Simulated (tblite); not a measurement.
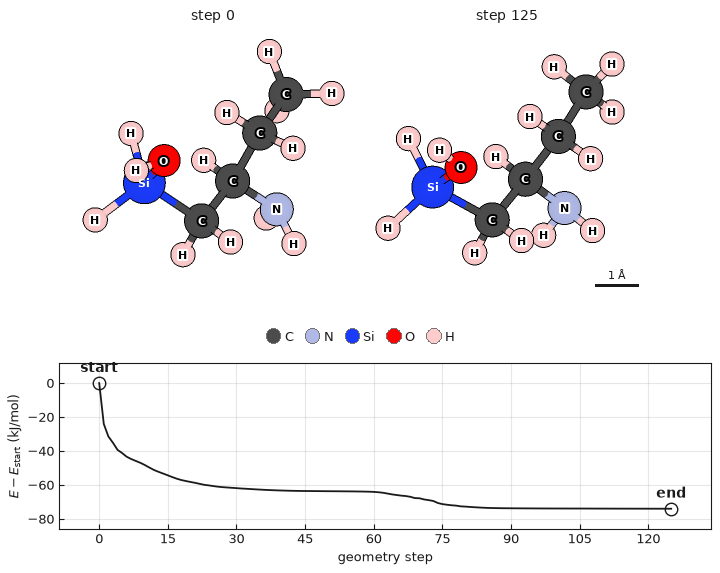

First and last geometry of a relaxation of C$_{4}$H$_{13}$NOSi, with the history of the run. A ball-and-stick model, seen from a free direction.

Method: tblite 0.8.0, GFN2-xTB geometry optimisation, gas phase. 

Read the history and describe the run.

Answer. It converged. The energy falls by 74.0 kJ/mol in 125 geometry steps. An H atom moves most after the best rigid fit: 1.05 Å. Largest moves by element: H 1.05 Å, N 0.29 Å, O 0.22 Å, C 0.19 Å, Si 0.17 Å. Some distances before and after: O–Si 1.729 → 1.628 Å, C–C 1.490 → 1.538 Å, H–O 0.991 → 0.953 Å, C–Si 1.859 → 1.895 Å. Among the angles between lasting bonds that change: Si–O–H 112.9° → 121.7°, C–Si–O 112.6° → 105.0°, C–N–H 116.7° → 109.8°. Among other motions, groups turn about C–C by about 60°, O–Si by about 50°, C–N by about 35°.

Cost: the GFN2-xTB geometry optimisation behind this (20 atoms in its input) took 1.5 s of wall time on one thread of Arm Neoverse N1, with a peak memory of 0.18 GiB. The host was shared, so the time is rough.
